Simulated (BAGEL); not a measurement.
# A workflow on CH3FZn (SMILES [CH3][Zn][F])

We compute a series of 9 runs (RI-MP2/pcseg-0, RI-MP2/pcseg-1, RI-MP2/aug-pcseg-1, RI-MP2/pcseg-2, RI-MP2/aug-pcseg-2) of CH3FZn. 

Program for the calculation: BAGEL 1.2.2.

### Step 1. Starting point

The species is CH3FZn (6 atoms), meant as a singlet with charge 0. As SMILES, `[CH3][Zn][F]`. One bond was lengthened or shortened from a relaxed shape.

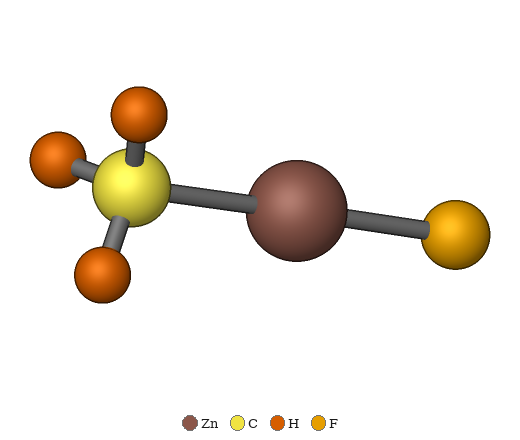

Viewed from a chosen angle; zinc brown, carbon yellow, hydrogen orange, fluorine amber.

### Step 2. A single-point energy at RI-MP2/pcseg-0 (density fitting with tzvpp-jkfit, property bond stretch) (run 1)

calc.json reads:

```json
{ "bagel": [

{
  "title": "molecule",
  "basis": "pcseg-0.json",
  "df_basis": "tzvpp-jkfit",
  "angstrom": "true",
  "geometry": [
    { "atom": "Zn", "xyz": [   -0.010315,    0.021845,   -1.057787 ] },
    { "atom": "C", "xyz": [    0.003585,    0.002295,    0.930373 ] },
    { "atom": "H", "xyz": [   -0.439775,    0.905605,    1.326873 ] },
    { "atom": "H", "xyz": [    1.016015,   -0.068805,    1.303643 ] },
    { "atom": "H", "xyz": [   -0.556725,   -0.843185,    1.306343 ] },
    { "atom": "F", "xyz": [   -0.012020,   -0.005380,   -2.949590 ] }
  ]
},
{
  "title": "hf"
},
{
  "title": "mp2",
  "ncore": 7
}

]}
```

The basis set pcseg-0 is read from a file made from the Basis Set Exchange's data (not shown).

Launch:

```bash
$ BAGEL_NUM_THREADS=1 BAGEL calc.json > calc.out
```

What it wrote:

```text
* using 1 threads per process

  ===============================================================
  ===============================================================

  *** Geometry ***

  { "atom" : "Zn", "xyz" : [     -0.019493,      0.041281,     -1.998928 ] },
  { "atom" : "C", "xyz" : [      0.006775,      0.004337,      1.758150 ] },
  { "atom" : "H", "xyz" : [     -0.831054,      1.711345,      2.507427 ] },
  { "atom" : "H", "xyz" : [      1.919990,     -0.130023,      2.463528 ] },
  { "atom" : "H", "xyz" : [     -1.052058,     -1.593389,      2.468630 ] },
  { "atom" : "F", "xyz" : [     -0.022715,     -0.010167,     -5.573917 ] },

  Number of auxiliary basis functions:      470

  Since a DF basis is specified, we compute 2- and 3-index integrals:
    o Being stored without compression. Storage requirement is 0.009 GB

  Number of basis functions:       48
  Number of electrons      :       48

    * METHOD: MOLECULE                             0.48

  *** RHF ***

  === Nuclear Repulsion ===
   162.2420011169

      * DIIS with orbital gradients will be used.

  === RHF iteration (pcseg-0.json) ===
      0      -1912.34103564          0.02794491           0.13
      1      -1912.45722722          0.01629221           0.11
      2      -1912.50291915          0.00218123           0.16
      3      -1912.50388787          0.00104221           0.09
      4      -1912.50414904          0.00019970           0.14
      5      -1912.50416990          0.00007992           0.13
      6      -1912.50417277          0.00002966           0.09
      7      -1912.50417323          0.00000434           0.10
      8      -1912.50417324          0.00000235           0.15
      9      -1912.50417324          0.00000063           0.23
     10      -1912.50417324          0.00000028           0.14
     11      -1912.50417324          0.00000005           0.10
     12      -1912.50417324          0.00000002           0.10
     13      -1912.50417324          0.00000001           0.13
    * SCF iteration converged.

    * Permanent dipole moment:
           (    0.006005,    -0.046834,    -1.230255) a.u.

    * METHOD: HF                                   2.52

  *** RHF ***

  === Nuclear Repulsion ===
   162.2420011169

      * DIIS with orbital gradients will be used.

  === RHF iteration (pcseg-0.json) ===
      0      -1912.50417324          0.00000000           0.17
    * SCF iteration converged.

    * Permanent dipole moment:
           (    0.006005,    -0.046834,    -1.230255) a.u.

  === DF-MP2 calculation ===

    * freezing 7 orbitals
    * 3-index integral transformation done
    * assembly done

      MP2 correlation energy:   -0.5092472924      0.09

      MP2 total energy:       -1913.0134205317

    * METHOD: MP2                                  0.37

  ===============================================================
```

Wall time 4.5 s (1 thread of Intel Xeon at 2.50GHz (Skylake/Cascade Lake), shared host); peak memory 0.084 GiB.

### Step 3. The energy at RI-MP2/pcseg-1 (density fitting with tzvpp-jkfit, property bond stretch) (run 2)

mp2.json reads:

```json
{ "bagel": [

{
  "title": "molecule",
  "basis": "pcseg-1.json",
  "df_basis": "tzvpp-jkfit",
  "angstrom": true,
  "geometry": [
    { "atom": "Zn", "xyz": [   -0.010470,    0.019370,   -1.229760 ] },
    { "atom": "C", "xyz": [    0.003430,   -0.000180,    0.758400 ] },
    { "atom": "H", "xyz": [   -0.439930,    0.903130,    1.154900 ] },
    { "atom": "H", "xyz": [    1.015860,   -0.071280,    1.131670 ] },
    { "atom": "H", "xyz": [   -0.556880,   -0.845660,    1.134370 ] },
    { "atom": "F", "xyz": [   -0.012020,   -0.005380,   -2.949590 ] }
  ]
},
{
  "title": "hf"
},
{
  "title": "mp2",
  "ncore": 7
}

]}
```

The basis set pcseg-1 is read from a file made from the Basis Set Exchange's data (not shown).

Launch:

```bash
$ BAGEL_NUM_THREADS=1 BAGEL mp2.json > mp2.out
```

What it wrote:

```text
* using 1 threads per process

  ===============================================================
  ===============================================================

  *** Geometry ***

  { "atom" : "Zn", "xyz" : [     -0.019785,      0.036604,     -2.323910 ] },
  { "atom" : "C", "xyz" : [      0.006482,     -0.000340,      1.433168 ] },
  { "atom" : "H", "xyz" : [     -0.831347,      1.706668,      2.182445 ] },
  { "atom" : "H", "xyz" : [      1.919697,     -0.134700,      2.138546 ] },
  { "atom" : "H", "xyz" : [     -1.052351,     -1.598066,      2.143649 ] },
  { "atom" : "F", "xyz" : [     -0.022715,     -0.010167,     -5.573917 ] },

  Number of auxiliary basis functions:      470

  Since a DF basis is specified, we compute 2- and 3-index integrals:
    o Being stored without compression. Storage requirement is 0.021 GB

  Number of basis functions:       74
  Number of electrons      :       48

    * METHOD: MOLECULE                             1.04

  *** RHF ***

  === Nuclear Repulsion ===
   170.2642140566

      * DIIS with orbital gradients will be used.

  === RHF iteration (pcseg-1.json) ===
      0      -1916.39973479          0.02141579           0.19
      1      -1916.52752148          0.01376045           0.28
      2      -1916.60776059          0.00144772           0.32
      3      -1916.60885061          0.00061413           0.25
      4      -1916.60903385          0.00008767           0.28
      5      -1916.60904152          0.00003922           0.28
      6      -1916.60904283          0.00001633           0.20
      7      -1916.60904316          0.00000327           0.13
      8      -1916.60904317          0.00000122           0.17
      9      -1916.60904317          0.00000054           0.15
     10      -1916.60904317          0.00000017           0.14
     11      -1916.60904317          0.00000007           0.12
     12      -1916.60904317          0.00000003           0.16
     13      -1916.60904317          0.00000001           0.13
     14      -1916.60904317          0.00000000           0.12
    * SCF iteration converged.

    * Permanent dipole moment:
           (    0.005272,    -0.038830,    -0.955376) a.u.

    * METHOD: HF                                   3.75

  *** RHF ***

  === Nuclear Repulsion ===
   170.2642140566

      * DIIS with orbital gradients will be used.

  === RHF iteration (pcseg-1.json) ===
      0      -1916.60904317          0.00000000           0.29
    * SCF iteration converged.

    * Permanent dipole moment:
           (    0.005272,    -0.038830,    -0.955376) a.u.

  === DF-MP2 calculation ===

    * freezing 7 orbitals
    * 3-index integral transformation done
    * assembly done

      MP2 correlation energy:   -0.6496313467      0.13

      MP2 total energy:       -1917.2586745213

    * METHOD: MP2                                  0.89

  ===============================================================
```

Run time: 6.7 s. Hardware: 1 thread of Intel Xeon at 2.50GHz (Skylake/Cascade Lake), shared host; peak memory 0.1 GiB.

Runs 3 to 8 aren't shown in full; the table further down has their settings and results.

### Step 4. The energy at RI-MP2/aug-pcseg-2 (density fitting with tzvpp-jkfit, property bond stretch) (run 9)

input.json reads:

```json
{ "bagel" : [

{
  "title" : "molecule",
  "basis" : "aug-pcseg-2.json",
  "df_basis" : "tzvpp-jkfit",
  "angstrom" : "true",
  "geometry" : [
    { "atom" : "Zn", "xyz" : [   -0.010315,    0.021845,   -1.057787 ] },
    { "atom" : "C", "xyz" : [    0.003585,    0.002295,    0.930373 ] },
    { "atom" : "H", "xyz" : [   -0.439775,    0.905605,    1.326873 ] },
    { "atom" : "H", "xyz" : [    1.016015,   -0.068805,    1.303643 ] },
    { "atom" : "H", "xyz" : [   -0.556725,   -0.843185,    1.306343 ] },
    { "atom" : "F", "xyz" : [   -0.012020,   -0.005380,   -2.949590 ] }
  ]
},
{
  "title" : "hf"
},
{
  "title" : "mp2",
  "ncore" : 7
}

]}
```

The basis set aug-pcseg-2 is read from a file made from the Basis Set Exchange's data (not shown).

Launch:

```bash
$ BAGEL_NUM_THREADS=1 BAGEL input.json > input.out
```

What it wrote:

```text
* using 1 threads per process

  ===============================================================
  ===============================================================

  *** Geometry ***

  { "atom" : "Zn", "xyz" : [     -0.019493,      0.041281,     -1.998928 ] },
  { "atom" : "C", "xyz" : [      0.006775,      0.004337,      1.758150 ] },
  { "atom" : "H", "xyz" : [     -0.831054,      1.711345,      2.507427 ] },
  { "atom" : "H", "xyz" : [      1.919990,     -0.130023,      2.463528 ] },
  { "atom" : "H", "xyz" : [     -1.052058,     -1.593389,      2.468630 ] },
  { "atom" : "F", "xyz" : [     -0.022715,     -0.010167,     -5.573917 ] },

  Number of auxiliary basis functions:      470

  Since a DF basis is specified, we compute 2- and 3-index integrals:
    o Being stored without compression. Storage requirement is 0.220 GB

  Number of basis functions:      242
  Number of electrons      :       48

    * METHOD: MOLECULE                             2.44

  *** RHF ***

  === Nuclear Repulsion ===
   162.2420011169

      * DIIS with orbital gradients will be used.

  === RHF iteration (aug-pcseg-2.json) ===
      0      -1916.62382639          0.01503781           0.69
      1      -1916.75600081          0.01159339           0.64
      2      -1916.94049974          0.00152769           0.57
      3      -1916.94344964          0.00065110           0.62
      4      -1916.94413695          0.00019482           0.67
      5      -1916.94421135          0.00007137           0.69
      6      -1916.94422355          0.00001726           0.68
      7      -1916.94422464          0.00000442           0.79
      8      -1916.94422472          0.00000167           0.70
      9      -1916.94422472          0.00000089           0.58
     10      -1916.94422472          0.00000036           0.69
     11      -1916.94422473          0.00000019           0.94
     12      -1916.94422473          0.00000007           0.71
     13      -1916.94422473          0.00000002           0.71
     14      -1916.94422473          0.00000001           0.83
    * SCF iteration converged.

    * Permanent dipole moment:
           (    0.003837,    -0.040074,    -1.347308) a.u.

    * METHOD: HF                                  13.34

  *** RHF ***

  === Nuclear Repulsion ===
   162.2420011169

      * DIIS with orbital gradients will be used.

  === RHF iteration (aug-pcseg-2.json) ===
      0      -1916.94422473          0.00000000           0.59
    * SCF iteration converged.

    * Permanent dipole moment:
           (    0.003837,    -0.040074,    -1.347308) a.u.

  === DF-MP2 calculation ===

    * freezing 7 orbitals
    * 3-index integral transformation done
    * assembly done

      MP2 correlation energy:   -1.1529563984      0.87

      MP2 total energy:       -1918.0971811235

    * METHOD: MP2                                  2.57

  ===============================================================
```

It took 19 s on 1 thread of Intel Xeon at 2.50GHz (Skylake/Cascade Lake), shared host; peak memory 0.37 GiB.

### Step 5. The series

| run | level | partner | energy (Eh) | correlation energy (mEh) | wall time |
| --- | --- | --- | --- | --- | --- |
| 1 | RI-MP2/pcseg-0 (density fitting with tzvpp-jkfit, property bond stretch) | bond moved | -1913.013421 | -509.2 | 4.5 s |
| 2 | RI-MP2/pcseg-1 (density fitting with tzvpp-jkfit, property bond stretch) | base | -1917.258675 | -649.6 | 6.7 s |
| 3 | RI-MP2/pcseg-1 (density fitting with tzvpp-jkfit, property bond stretch) | bond moved | -1917.254283 | -648.5 | 6.3 s |
| 4 | RI-MP2/aug-pcseg-1 (density fitting with tzvpp-jkfit, property bond stretch) | base | -1917.322272 | -698.3 | 12 s |
| 5 | RI-MP2/aug-pcseg-1 (density fitting with tzvpp-jkfit, property bond stretch) | bond moved | -1917.317145 | -696.5 | 11 s |
| 6 | RI-MP2/pcseg-2 (density fitting with tzvpp-jkfit, property bond stretch) | base | -1918.080521 | -1133.9 | 13 s |
| 7 | RI-MP2/pcseg-2 (density fitting with tzvpp-jkfit, property bond stretch) | bond moved | -1918.071386 | -1130.7 | 14 s |
| 8 | RI-MP2/aug-pcseg-2 (density fitting with tzvpp-jkfit, property bond stretch) | base | -1918.105114 | -1155.3 | 20 s |
| 9 | RI-MP2/aug-pcseg-2 (density fitting with tzvpp-jkfit, property bond stretch) | bond moved | -1918.097181 | -1153.0 | 19 s |

Convergence of the energy change with the Zn1–F6 bond stretched from 1.720 to 1.892 Å of singlet CH3FZn with the basis set, against the last point:

| basis set | from the last (eV) | wall time |
| --- | --- | --- |
| pcseg-1 | -0.0964 | 13 s |
| aug-pcseg-1 | -0.0764 | 22 s |
| pcseg-2 | +0.0327 | 27 s |
| aug-pcseg-2 | +0.0000 | 39 s |

Convergence of the total energy of singlet CH3FZn with the basis set, against the last point:

```
  basis set  from the last (mEh)  wall time
    pcseg-1             +846.440      6.7 s
aug-pcseg-1             +782.842       12 s
    pcseg-2              +24.594       13 s
aug-pcseg-2               +0.000       20 s
```

### Step 6. What came out

| quantity | value |
| --- | --- |
| run 9, RI-MP2/aug-pcseg-2: total energy | -1918.09718 Eh |
| run 9, RI-MP2/aug-pcseg-2: correlation energy (7 core orbitals frozen) | -1153.0 mEh |
| energy change with the Zn1–F6 bond stretched from 1.720 to 1.892 Å, RI-MP2/pcseg-1 | 0.120 eV |
| energy change with the Zn1–F6 bond stretched from 1.720 to 1.892 Å, RI-MP2/aug-pcseg-1 | 0.140 eV |
| energy change with the Zn1–F6 bond stretched from 1.720 to 1.892 Å, RI-MP2/pcseg-2 | 0.249 eV |
| energy change with the Zn1–F6 bond stretched from 1.720 to 1.892 Å, RI-MP2/aug-pcseg-2 | 0.216 eV |

What this shows: For the energy change with the Zn1–F6 bond stretched from 1.720 to 1.892 Å of singlet CH3FZn to stay within 0.05 eV of the last point, pcseg-2 is the first point of the series from which all later ones do (27 s against 39 s). All runs together took 1.8 min, the longest 20 s.
